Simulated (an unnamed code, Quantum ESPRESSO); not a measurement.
# Au(111), 5 layers: capacitance across a vacuum gap, part 5 of 6

Aim: potential against charge for Au(111), 5 layers facing a metal electrode, and the capacitance that follows.

Quantum ESPRESSO 7.5; plane-wave DFT, PBE, GBRV ultrasoft pseudopotentials; geometry by the unnamed code with PAW datasets.

So far. Step 8 (SCF with pw.x: charge 0.0432 e): Gauss's law asks for a slope of 180.95 q/A = 1.084 eV/Å in the gap; the run gives 1.081. Step 10 (Self-consistent run: constant Fermi level -4.0 eV): Gauss's law asks for a slope of 180.95 q/A = -0.306 eV/Å in the gap; the run gives -0.305.

**11. Self-consistent run: constant Fermi level -6.0 eV**

File mu1.in:

```
&control
  prefix = 'mu1'
  outdir = './out'
  pseudo_dir = './pseudo'
  calculation = 'scf'
  tprnfor = .true.
/
&system
  ibrav = 0
  nat = 5
  ntyp = 1
  ecutwfc = 40
  ecutrho = 200
  occupations = 'smearing'
  smearing = 'mv'
  degauss = 0.02
  assume_isolated = 'esm'
  esm_bc = 'bc3'
  lgcscf = .true.
  gcscf_mu = -6.0
  gcscf_conv_thr = 0.001
/
&electrons
  conv_thr = 1e-09
  mixing_beta = 0.2
  electron_maxstep = 160
  mixing_mode = 'TF'
  diagonalization = 'rmm-davidson'
  diago_rmm_conv = .false.
  diago_full_acc = .true.
/
ATOMIC_SPECIES
  Au  196.9666  au_pbe_v1.uspp.F.UPF
CELL_PARAMETERS angstrom
  2.88499566719813 0.00000000000000 0.00000000000000
  1.44249783359907 2.49847953760162 0.00000000000000
  0.00000000000000 0.00000000000000 24.42235639320000
ATOMIC_POSITIONS crystal
  Au  0.666666666667 0.666666666667 -0.136902046916
  Au  0.000000000000 0.000000000000 -0.040449883916
  Au  0.333333333333 0.333333333333 0.056002278984
  Au  0.666666666667 0.666666666667 0.156679391927
  Au  -0.000000000000 -0.000000000000 0.259740316562
K_POINTS automatic
  12 12 1 0 0 0
```

The run is started by

```sh
> OMP_NUM_THREADS=1 mpirun -n 4 pw.x -nk 4 -in mu1.in > mu1.out
```

What it wrote:

```text
[banner, memory and clock lines left out]
Program PWSCF v.7.5 starts
[...]
Message from routine iosys:
[...]
Message from routine setup:
[...]
number of electrons       =        55.00
     number of Kohn-Sham states=           34
     kinetic-energy cutoff     =      40.0000  Ry
     charge density cutoff     =     200.0000  Ry
[...]
number of k points=    19  Marzari-Vanderbilt smearing, width (Ry)=  0.0200
[...]
Dense  grid:    56919 G-vectors     FFT dimensions: (  25,  25, 216)
[...]
negative rho (up, down):  3.959E-05 0.000E+00
     Starting wfcs are   45 randomized atomic wfcs
[...]
negative rho (up, down):  5.967E-05 0.000E+00
[...]
estimated scf accuracy    <       0.16111819 Ry
[...]
the Fermi energy          =      -4.26895473 eV
[...]
negative rho (up, down):  2.076E-04 0.000E+00
[...]
estimated scf accuracy    <       0.08403410 Ry
[...]
the Fermi energy          =      -5.28171439 eV
[...]
negative rho (up, down):  2.064E-04 0.000E+00
[...]
estimated scf accuracy    <       0.00601709 Ry
[...]
the Fermi energy          =      -6.22805512 eV
[...]
negative rho (up, down):  2.764E-04 0.000E+00
[...]
estimated scf accuracy    <       0.00322414 Ry
[...]
the Fermi energy          =      -6.12791950 eV
[...]
negative rho (up, down):  4.098E-04 0.000E+00
[...]
estimated scf accuracy    <       0.00091250 Ry
[...]
the Fermi energy          =      -5.86074349 eV
[...]
negative rho (up, down):  4.114E-04 0.000E+00
[...]
estimated scf accuracy    <       0.00053589 Ry
[...]
the Fermi energy          =      -6.11331894 eV
[...]
negative rho (up, down):  4.244E-04 0.000E+00
[...]
estimated scf accuracy    <       0.00020573 Ry
[...]
the Fermi energy          =      -6.06088578 eV
[...]
negative rho (up, down):  4.461E-04 0.000E+00
[...]
estimated scf accuracy    <       0.00002675 Ry
[...]
the Fermi energy          =      -6.05570152 eV
[...]
negative rho (up, down):  4.444E-04 0.000E+00
[...]
estimated scf accuracy    <       0.00000585 Ry
[...]
the Fermi energy          =      -6.00148380 eV
[...]
negative rho (up, down):  4.398E-04 0.000E+00
[...]
estimated scf accuracy    <       0.00000371 Ry
[...]
the Fermi energy          =      -6.00634090 eV
[...]
negative rho (up, down):  4.373E-04 0.000E+00
[...]
estimated scf accuracy    <       0.00000099 Ry
[...]
the Fermi energy          =      -5.99658360 eV
[...]
negative rho (up, down):  4.217E-04 0.000E+00
[...]
estimated scf accuracy    <       0.00000021 Ry
[...]
the Fermi energy          =      -5.99767779 eV
[...]
negative rho (up, down):  3.980E-04 0.000E+00
[...]
estimated scf accuracy    <       0.00000021 Ry
[...]
the Fermi energy          =      -5.99884510 eV
[...]
negative rho (up, down):  3.842E-04 0.000E+00
[...]
estimated scf accuracy    <       0.00000009 Ry
[...]
the Fermi energy          =      -5.99994781 eV
[...]
negative rho (up, down):  3.234E-04 0.000E+00
[...]
estimated scf accuracy    <       0.00000007 Ry
[...]
the Fermi energy          =      -5.99996807 eV
[...]
negative rho (up, down):  3.144E-04 0.000E+00
[...]
estimated scf accuracy    <       0.00000005 Ry
[...]
the Fermi energy          =      -6.00026470 eV
[...]
negative rho (up, down):  2.668E-04 0.000E+00
[...]
estimated scf accuracy    <       0.00000003 Ry
[...]
the Fermi energy          =      -6.00038943 eV
[...]
negative rho (up, down):  2.413E-04 0.000E+00
[...]
estimated scf accuracy    <       0.00000003 Ry
[...]
the Fermi energy          =      -5.99936979 eV
[...]
negative rho (up, down):  2.196E-04 0.000E+00
[...]
estimated scf accuracy    <          9.1E-09 Ry
[...]
the Fermi energy          =      -5.99957301 eV
[...]
negative rho (up, down):  1.831E-04 0.000E+00
[...]
estimated scf accuracy    <          6.9E-09 Ry
[...]
the Fermi energy          =      -5.99967694 eV
[...]
negative rho (up, down):  1.714E-04 0.000E+00
[...]
estimated scf accuracy    <          4.7E-09 Ry
[...]
the Fermi energy          =      -6.00017637 eV
[...]
negative rho (up, down):  1.284E-04 0.000E+00
[...]
estimated scf accuracy    <          2.5E-09 Ry
[...]
the Fermi energy          =      -5.99995584 eV
[...]
negative rho (up, down):  1.207E-04 0.000E+00
[...]
estimated scf accuracy    <          1.3E-09 Ry
[...]
the Fermi energy          =      -5.99997585 eV
[...]
negative rho (up, down):  6.251E-05 0.000E+00
[...]
the Fermi energy is    -6.0001 ev
!    total energy              =    -574.89238432 Ry
     estimated scf accuracy    <          9.1E-10 Ry
!    total charge of GC-SCF    =       0.00600222 e
     smearing contrib. (-TS)   =      -0.00031753 Ry
     internal energy E=F+TS    =    -574.89206679 Ry
[...]
one-electron contribution =  -48952.76366923 Ry
     hartree contribution      =   24502.23428746 Ry
     xc contribution           =    -311.14410866 Ry
     ewald contribution        =   24186.78407057 Ry
[...]
convergence has been achieved in  24 iterations
     negative rho (up, down):  6.251E-05 0.000E+00
[...]
Total force =     0.024457     Total SCF correction =     0.000441
[...]
```

Numbers from this step:

| Item | Value |
| --- | --- |
| Fermi energy | -6.000 eV |
| charge found by GC-SCF | 0.006002 e |
| vacuum line at the lower end of the cell, over the Fermi level | 5.213 eV |
| slope of the potential above | 0.1503 eV/Å |
| vacuum line at the upper end of the cell, over the Fermi level | 6.000 eV |

Gauss's law asks for a slope of 180.95 q/A = 0.151 eV/Å in the gap; the run gives 0.150.

**12. SCF with pw.x: between two electrodes with a field of 0.004 Ry/bohr**

bc2 puts electrodes at both ends of the cell; esm_efield times the cell length sets the bias between them, and the slab stays neutral.

File bc2.in:

```
&control
  prefix = 'bc2'
  outdir = './out'
  pseudo_dir = './pseudo'
  calculation = 'scf'
  tprnfor = .true.
/
&system
  ibrav = 0
  nat = 5
  ntyp = 1
  ecutwfc = 40
  ecutrho = 200
  occupations = 'smearing'
  smearing = 'mv'
  degauss = 0.02
  assume_isolated = 'esm'
  esm_bc = 'bc2'
  esm_efield = 0.004
/
&electrons
  conv_thr = 1e-07
  mixing_beta = 0.4
  electron_maxstep = 120
  mixing_mode = 'local-TF'
/
ATOMIC_SPECIES
  Au  196.9666  au_pbe_v1.uspp.F.UPF
CELL_PARAMETERS angstrom
  2.88499566719813 0.00000000000000 0.00000000000000
  1.44249783359907 2.49847953760162 0.00000000000000
  0.00000000000000 0.00000000000000 24.42235639320000
ATOMIC_POSITIONS crystal
  Au  0.666666666667 0.666666666667 -0.198321181739
  Au  0.000000000000 0.000000000000 -0.101869018739
  Au  0.333333333333 0.333333333333 -0.005416855839
  Au  0.666666666667 0.666666666667 0.095260257104
  Au  -0.000000000000 -0.000000000000 0.198321181739
K_POINTS automatic
  12 12 1 0 0 0
```

The run is started by

```sh
> OMP_NUM_THREADS=1 mpirun -n 4 pw.x -nk 4 -in bc2.in > bc2.out
```

What it wrote:

```text
[banner, memory and clock lines left out]
Program PWSCF v.7.5 starts
[citation notice left out]

[...]
Message from routine setup:
[...]
bravais-lattice index     =            0
     lattice parameter (alat)  =       5.4519  a.u.
     unit-cell volume          =    1187.9691 (a.u.)^3
     number of atoms/cell      =            5
     number of atomic types    =            1
     number of electrons       =        55.00
     number of Kohn-Sham states=           34
     kinetic-energy cutoff     =      40.0000  Ry
     charge density cutoff     =     200.0000  Ry
     scf convergence threshold =      1.0E-07
     mixing beta               =       0.4000
     number of iterations used =            8  local-TF  mixing
     Exchange-correlation= SLA  PW   PBE  PBE
                           (   1   4   3   4   0   0   0)

     Effective Screening Medium Method
     Boundary Conditions: Metal-Slab-Metal
     total charge in unit cell        =   0.0000
     field strength                   =   0.0040 Ry/a.u.
     grid points for fit at edges     =        4

[...]
PseudoPot. # 1 for Au read from file:
     ./pseudo/au_pbe_v1.uspp.F.UPF
     Pseudo is Ultrasoft + core correction, Zval = 11.0
     Generated by new atomic code, or converted to UPF format
     Using radial grid of  985 points,  7 beta functions with:
                l(1) =   0
                l(2) =   0
                l(3) =   1
                l(4) =   1
                l(5) =   2
                l(6) =   2
                l(7) =   3
     Q(r) pseudized with  6 coefficients,  rinner =    1.900   1.900   1.900
                                                       1.900   1.900   1.900
                                                       1.900

     atomic species   valence    mass     pseudopotential
     Au               11.00   196.96660     Au( 1.00)

      6 Sym. Ops. (no inversion) found

[...]
number of k points=    19  Marzari-Vanderbilt smearing, width (Ry)=  0.0200
[...]
Dense  grid:    56919 G-vectors     FFT dimensions: (  25,  25, 216)

     Smooth grid:    40301 G-vectors     FFT dimensions: (  24,  24, 192)

     Check: negative core charge=   -0.000006

     Initial potential from superposition of free atoms

     starting charge      54.9994, renormalised to      55.0000

     negative rho (up, down):  3.975E-05 0.000E+00
     Starting wfcs are   45 randomized atomic wfcs

     Self-consistent Calculation

     iteration #  1     ecut=    40.00 Ry     beta= 0.40
     Davidson diagonalization with overlap
     ethr =  1.00E-02,  avg # of iterations =  7.5

     Threshold (ethr) on eigenvalues was too large:
     Diagonalizing with lowered threshold

     Davidson diagonalization with overlap
     ethr =  9.58E-04,  avg # of iterations =  2.1

     negative rho (up, down):  2.204E-03 0.000E+00

     total energy              =    -574.86454920 Ry
     estimated scf accuracy    <       0.52495142 Ry

     iteration #  2     ecut=    40.00 Ry     beta= 0.40
[...]
negative rho (up, down):  9.953E-03 0.000E+00

[...]
total energy              =    -574.81253810 Ry
     estimated scf accuracy    <       0.29521740 Ry

     iteration #  3     ecut=    40.00 Ry     beta= 0.40
[...]
negative rho (up, down):  9.132E-03 0.000E+00

[...]
total energy              =    -574.85437726 Ry
     estimated scf accuracy    <       0.02111764 Ry

     iteration #  4     ecut=    40.00 Ry     beta= 0.40
[...]
c_bands:  3 eigenvalues not converged
     c_bands:  3 eigenvalues not converged
     c_bands:  3 eigenvalues not converged
     c_bands:  3 eigenvalues not converged
     c_bands:  2 eigenvalues not converged
[...]
negative rho (up, down):  7.014E-03 0.000E+00

[...]
total energy              =    -574.88661311 Ry
     estimated scf accuracy    <       0.01661607 Ry

     iteration #  5     ecut=    40.00 Ry     beta= 0.40
[...]
c_bands:  1 eigenvalues not converged
     c_bands:  1 eigenvalues not converged
[...]
negative rho (up, down):  4.046E-03 0.000E+00

[...]
total energy              =    -574.88651110 Ry
     estimated scf accuracy    <       0.00851246 Ry

     iteration #  6     ecut=    40.00 Ry     beta= 0.40
[...]
negative rho (up, down):  2.916E-03 0.000E+00

[...]
total energy              =    -574.88920146 Ry
     estimated scf accuracy    <       0.00035431 Ry

[...]
iteration # 24     ecut=    40.00 Ry     beta= 0.40
[...]
negative rho (up, down):  4.755E-05 0.000E+00

[...]
total energy              =    -574.89262186 Ry
     estimated scf accuracy    <       0.00000018 Ry

     iteration # 25     ecut=    40.00 Ry     beta= 0.40
[...]
negative rho (up, down):  5.136E-05 0.000E+00

[...]
total energy              =    -574.89261664 Ry
     estimated scf accuracy    <       0.00000030 Ry

     iteration # 26     ecut=    40.00 Ry     beta= 0.40
[...]
negative rho (up, down):  5.960E-05 0.000E+00

[...]
total energy              =    -574.89260643 Ry
     estimated scf accuracy    <       0.00000022 Ry

     iteration # 27     ecut=    40.00 Ry     beta= 0.40
[...]
negative rho (up, down):  6.103E-05 0.000E+00

[...]
End of self-consistent calculation

          k = 0.0000 0.0000 0.0000 (  5193 PWs)   bands (ev):

   -13.3637 -12.4635 -11.5571 -11.1274 -10.9182  -8.7497  -8.6341  -8.5860
    -8.5860  -8.4629  -8.4629  -8.3327  -8.3327  -8.2275  -8.0881  -8.0881
    -7.8542  -7.8542  -7.1481  -7.1108  -7.1108  -6.9063  -6.9063  -6.5477
    -6.5477  -6.1281  -6.1281  -5.9741  -5.9741  -4.9452  -3.9883  -0.2426
     0.4834   0.9998

          k = 0.0000 0.0962 0.0000 (  5159 PWs)   bands (ev):

   -13.1509 -12.2538 -11.3497 -10.9371 -10.7177  -8.8509  -8.7410  -8.6625
    -8.4718  -8.4547  -8.3953  -8.3546  -8.2871  -8.2018  -8.1131  -7.9657
    -7.9280  -7.7284  -7.5702  -7.2092  -7.1918  -6.9032  -6.8592  -6.5540
    -6.5117  -6.3787  -6.1326  -5.9696  -5.9561  -4.5162  -3.3724  -0.0994
     0.6041   1.1628

[...]
the Fermi energy is    -4.0233 ev

!    total energy              =    -574.89260715 Ry
     estimated scf accuracy    <       0.00000002 Ry
     smearing contrib. (-TS)   =      -0.00032442 Ry
     internal energy E=F+TS    =    -574.89228273 Ry

     The total energy is F=E-TS. E is the sum of the following terms:
     one-electron contribution =  -22916.15801529 Ry
     hartree contribution      =   11487.93119066 Ry
     xc contribution           =    -311.14658327 Ry
     ewald contribution        =   11164.48112517 Ry

     convergence has been achieved in  27 iterations

     negative rho (up, down):  6.103E-05 0.000E+00

     Forces acting on atoms (cartesian axes, Ry/au):

     atom    1 type  1   force =     0.00000000    0.00000000   -0.01903482
     atom    2 type  1   force =     0.00000000    0.00000000    0.00513791
     atom    3 type  1   force =    -0.00000000   -0.00000000    0.01401205
     atom    4 type  1   force =    -0.00000000   -0.00000000    0.00030551
     atom    5 type  1   force =     0.00000000    0.00000000   -0.00012741

     Total force =     0.024190     Total SCF correction =     0.000653

[...]
```

This step gave:

- Fermi energy: -4.023 eV
- slope of the potential below: -0.2243 eV/Å
- vacuum line at the lower end of the cell, over the Fermi level: 6.535 eV
- slope of the potential above: -0.2240 eV/Å
- vacuum line at the upper end of the cell, over the Fermi level: 4.024 eV

The potential energy, planar mean oscillates, so the rows of the table below give means over windows of 1.24 Å about each position, cut where the curve ends. Its maxima inside the range that stand out by 2 % of the span (Å: eV): -4.9: -1.79, -3.7: 0.405, -2.5: -2.16, -1.4: 0.348, -0.1: -2.06, 1.1: 1.08, 2.4: -2.10, 3.6: 1.58, 4.9: -1.64, 7.2: 5.05. Its minima: -5.2: -2.46, -4.4: -2.65, -2.9: -3.02, -2.0: -2.98, -0.6: -2.91, 0.3: -2.86, 1.9: -2.84, 2.7: -2.84, 4.4: -2.43, 5.2: -2.29.

Electrostatic potential energy of an electron; zero at the Fermi level. Potential energy, planar mean against z; means over each step:

```csv
z (Å),"potential energy, planar mean (eV)"
-11.59,6.40
-10.35,6.12
-9.11,5.84
-7.87,5.54
-6.63,4.61
-5.39,-1.07
-4.15,-1.34
-2.91,-2.15
-1.67,-1.37
-0.43,-2.28
0.81,-0.768
2.05,-2.25
3.29,-0.434
4.53,-1.75
5.77,0.808
7.01,4.93
8.25,4.90
9.49,4.63
10.73,4.36
11.97,4.13
```

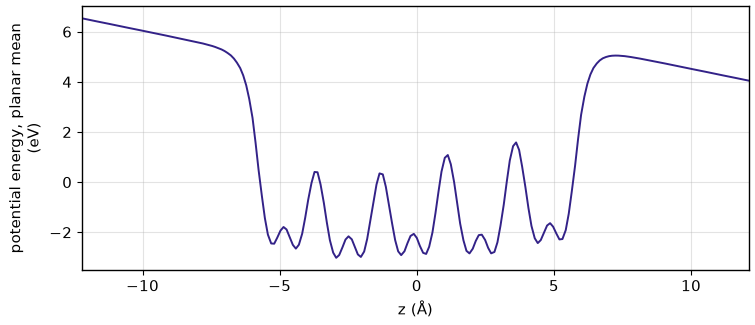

Potential energy, planar mean against z.

The set field of 0.103 V/Å over 24.4 Å is a bias of 2.51 V; the two ends of the cell differ by 2.51 eV. The slope in the vacuum is 0.224 eV/Å in size, more than the set field, because the slab carries little of the drop.

(Part 5 of 6 ends here.)

[Logs are printed without paths, hosts, clocks, repeated set-up lines and the standing remarks that a program may print on its own settings, such as how far it seeks lower states.]

[Hosts, paths, dates, database ids (printed as entryN), source tags and the programs' standing remarks are cut or masked in the printed files.]

[Maps of the electrostatic potential energy from the unnamed code leave out the sawtooth potential of an applied field or a dipole correction, so their vacuum need not be flat; planar profiles and work functions include it.]
